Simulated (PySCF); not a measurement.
**C4H9NOSi: density, localisation and related maps**

The calculation's input:

```
{"job": {"kind": "uv", "xc": "CAM-B3LYP", "basis": "def2-SVPD", "nstates": 8, "ntriplets": 3}, "charge": 0, "multiplicity": 1}
N     -1.816272     0.949321     0.414072
C     -1.980987    -0.087932    -0.436505
O     -3.066386    -0.490896    -0.779429
C     -0.658367    -0.687375    -0.915143
C      0.104858    -1.232711     0.246751
C      1.219573    -0.710142     0.747130
Si     2.162928     0.785650     0.098588
H     -2.628397     1.394623     0.806716
H     -0.903436     1.239166     0.716835
H     -0.895327    -1.484400    -1.621760
H     -0.084906     0.089831    -1.422567
H     -0.342072    -2.110821     0.700913
H      1.651865    -1.208058     1.607058
H      2.496016     0.623428    -1.317885
H      1.350324     2.004556     0.252523
H      3.382987     0.934703     0.891294
```

Run with:

```sh
OMP_NUM_THREADS=1 python probes_run.py task.json out
```

Geometry: GFN2-xTB.

The calculation used CAM-B3LYP/def2-SVPD, SCF density, gas phase (PySCF).

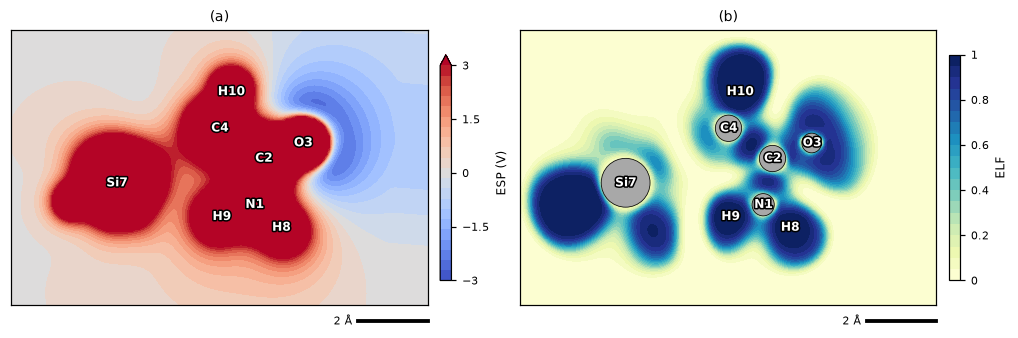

Figure 1. (a) electrostatic potential; (b) electron localisation function on the plane of atoms N1, C2 and O3. Grey discs cover the atomic cores in the ELF map.

> Describe what can be read from this map.

- The plane passes through N, C, O, Si and H nuclei.
- C–O (1.21 Å): the ELF peaks at about 0.85 between the atoms: a short, multiple covalent bond.
- C–N (1.35 Å): the ELF peaks at about 0.95 between the atoms (a covalent bond).
- N–H (1.00 Å): the ELF climbs to about 1 towards the hydrogen, as it does in any bond to H; a covalent bond by its length.
- C–H (1.09 Å): the ELF climbs to about 1 towards the hydrogen: an ordinary covalent bond to hydrogen.
- The ELF also peaks beside O3, away from the bonds: lone-pair regions.
- In this plane, outside the dense part of the molecule, the potential is most negative (−2.5 V) near O3.

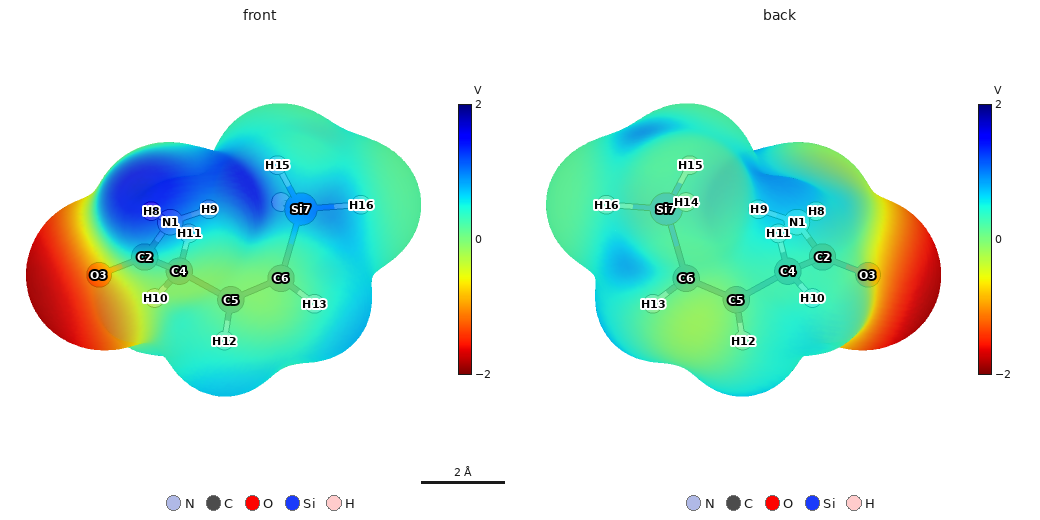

Figure 2. The molecular electrostatic potential painted on the density surface at 0.001 e/bohr³, seen from the front and from behind; the colour scale runs from red (negative) to blue (positive).

> Which sites attract a positive test charge, and which a negative one?

A positive charge is drawn to the negative regions and a negative charge to the positive ones. The most negative region (about −1.8 V) lies over O3, the most positive (about +1.6 V) over H8 and H9. O3 is a likely acceptor of a hydrogen bond.

> What dipole moment does the calculation give?

Its dipole moment is 3.49 D.

Time and hardware: the TDDFT CAM-B3LYP/def2-SVPD run behind this (16 atoms in its input) took 63 s on one thread of Arm Neoverse V1, with a peak memory of 1 GiB. The host was shared with other jobs.
